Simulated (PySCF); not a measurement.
**Single-point calculation of AlOF**

The run: single-point calculation of AlOF. Method and program: RKS-based PBE, Al def2-TZVP, O def2-TZVP, F def2-TZVP; non-relativistic Hamiltonian; density fitting (PySCF 2.14.0).

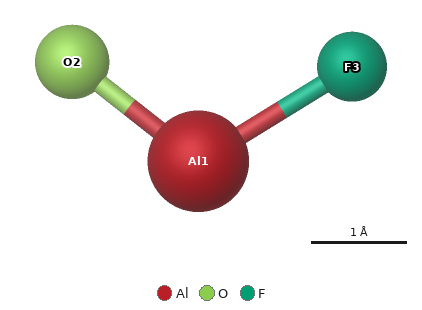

Fig. 1: The input geometry (ball-and-stick view, seen on its broad side; atoms are numbered from 1 in the order of the input). Sticks mark near contacts.

Input file
```python
from pyscf import gto, scf, dft
mol = gto.M(atom='''
Al     0.000000     0.000000     0.000000
O     -1.392600     0.000000     0.975100
F      1.556400     0.000000     1.089800''',
    basis={'Al': 'def2-TZVP', 'O': 'def2-TZVP', 'F': 'def2-TZVP'},
    charge=0, spin=0)
mf = dft.RKS(mol, xc='PBE')
mf.grids.atom_grid = (50, 194)
aux = {'Al': 'def2-universal-JKFIT', 'O': 'def2-universal-JKFIT', 'F': 'def2-universal-JKFIT'}
mf = mf.density_fit(auxbasis=aux)
mf.conv_tol = 1e-08
mf.diis_space = 10
mf.max_cycle = 60
mf.init_guess = 'minao'
mf.verbose = 4
mf.kernel()
```

The script is an equivalent of the set-up of the self-consistent field. The run itself was carried out by a driver, which started from the orbitals of the step before it where there was one and computed the further properties.

Launch command:
```bash
OMP_NUM_THREADS=2 python axn.py task.json out
```

What the program printed
```
init E= -417.221771340652
  HOMO = -0.397081846941432  LUMO = -0.19033140849799  gap/eV = 5.62597
cycle= 1 E= -416.768396070344  delta_E= 0.453  |g|= 1.44  |ddm|= 1.92
  HOMO = -0.0605821361200938  LUMO = -0.0139314508643057  gap/eV = 1.26943
cycle= 2 E= -408.630896245191  delta_E= 8.14  |g|= 3.85  |ddm|=  3.6
  HOMO = -0.231326690037195  LUMO = -0.168360226769174  gap/eV = 1.71340
cycle= 3 E= -416.911418759091  delta_E= -8.28  |g|= 1.21  |ddm|= 3.32
  HOMO = -0.213189995321167  LUMO = -0.178539574963987  gap/eV = 0.94289
cycle= 4 E= -417.117536944979  delta_E= -0.206  |g|= 0.924  |ddm|= 1.21
  HOMO = -0.22949475289735  LUMO = -0.214253638175151  gap/eV = 0.41473
cycle= 5 E= -417.207342813185  delta_E= -0.0898  |g|= 0.449  |ddm|= 0.544
  HOMO = -0.246406502250481  LUMO = -0.214571265411387  gap/eV = 0.86628
cycle= 6 E= -417.269092818253  delta_E= -0.0618  |g|= 0.0651  |ddm|= 0.615
  HOMO = -0.243523925342563  LUMO = -0.219198670258119  gap/eV = 0.66192
cycle= 7 E= -417.270121898877  delta_E= -0.00103  |g|= 0.0516  |ddm|= 0.22
  HOMO = -0.243706964242368  LUMO = -0.218968170992171  gap/eV = 0.67318
cycle= 8 E= -417.271019068165  delta_E= -0.000897  |g|= 0.0138  |ddm|= 0.0757
  HOMO = -0.244220492084658  LUMO = -0.219286989978233  gap/eV = 0.67848
cycle= 9 E= -417.271066058991  delta_E= -4.7e-05  |g|= 0.00459  |ddm|= 0.00814
  HOMO = -0.244334493329966  LUMO = -0.219268594783991  gap/eV = 0.68208
cycle= 10 E= -417.271070336196  delta_E= -4.28e-06  |g|= 0.00242  |ddm|= 0.00305
  HOMO = -0.244415063737389  LUMO = -0.219270885879597  gap/eV = 0.68421
cycle= 11 E= -417.271071882136  delta_E= -1.55e-06  |g|= 0.000388  |ddm|= 0.00193
  HOMO = -0.244437192093126  LUMO = -0.21927916622974  gap/eV = 0.68458
cycle= 12 E= -417.271071921052  delta_E= -3.89e-08  |g|= 2.28e-05  |ddm|= 0.00033
  HOMO = -0.244436797789248  LUMO = -0.219278538440104  gap/eV = 0.68459
cycle= 13 E= -417.271071921144  delta_E= -9.17e-11  |g|= 7.69e-06  |ddm|= 2.33e-05
  HOMO = -0.244434237931544  LUMO = -0.219278340924614  gap/eV = 0.68453
```

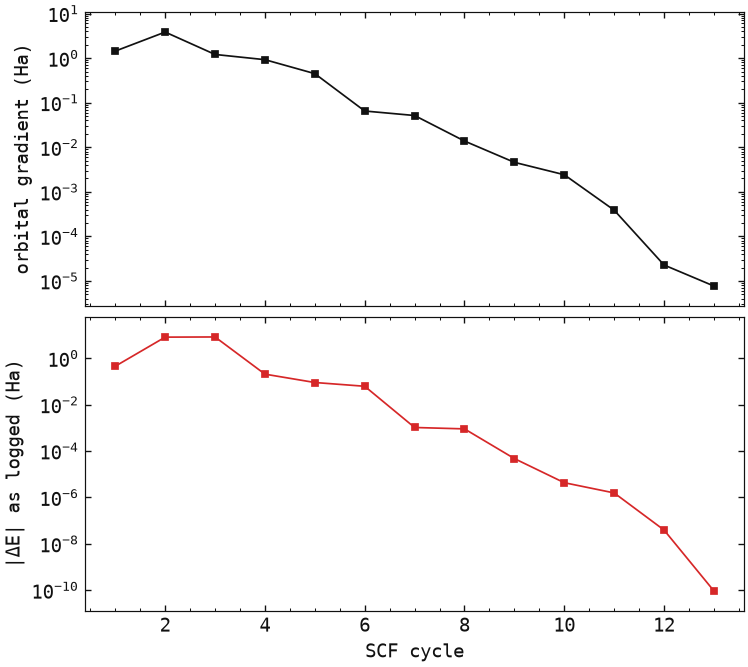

Fig. 2: Convergence of the self-consistent field: orbital gradient and size of the energy change against the SCF cycle. The residual comes down, with one marked jump up, by a factor of about 2.5, at step 2.

```
Extra cycle  E= -417.271071920034  delta_E= 1.11e-09  |g|= 6.59e-05  |ddm|= 6.29e-05
converged SCF energy = -417.271071920034
```

Summary

| quantity | value |
| --- | --- |
| outcome | converged |
| SCF energy | −417.271072 hartree |
| hardware | 2 threads of Arm Neoverse V2, 112 GiB of memory available, shared host |
| wall time | 3 s (CPU time 4.8 s) |
| peak memory | 0.28 GiB |
